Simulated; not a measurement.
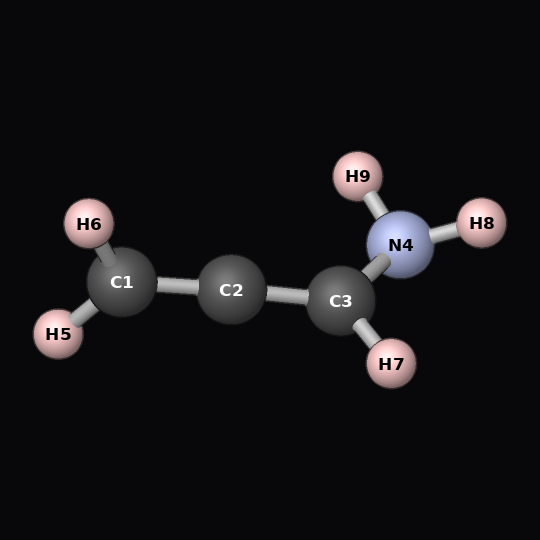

The questions are on Mulliken charges. The geometry was computed by an optimisation with PBE0-D4/def2-TZVP. No frequency run is at hand to confirm it as a minimum. Level of theory: RKS PBE0-D4/def2-TZVP.

Which atom carries the highest charge (most positive or least negative)?

Answer. H8, H9 (0.23 e).

And the lowest?

Answer. N4 (−0.45 e).

List the Mulliken charges.

```tsv
atom	value (e)
C1	−0.29
C2	−0.08
C3	−0.06
N4	−0.45
H5	0.14
H6	0.14
H7	0.13
H8	0.23
H9	0.23
```

Mulliken values depend strongly on the basis set and can even reverse the polarity of a bond.

The PBE0-D4/def2-TZVP run behind this (9 atoms in its input) needed 33 s of wall time on 2 threads of Arm Neoverse V2. The host was shared with other jobs. The program was a development build.
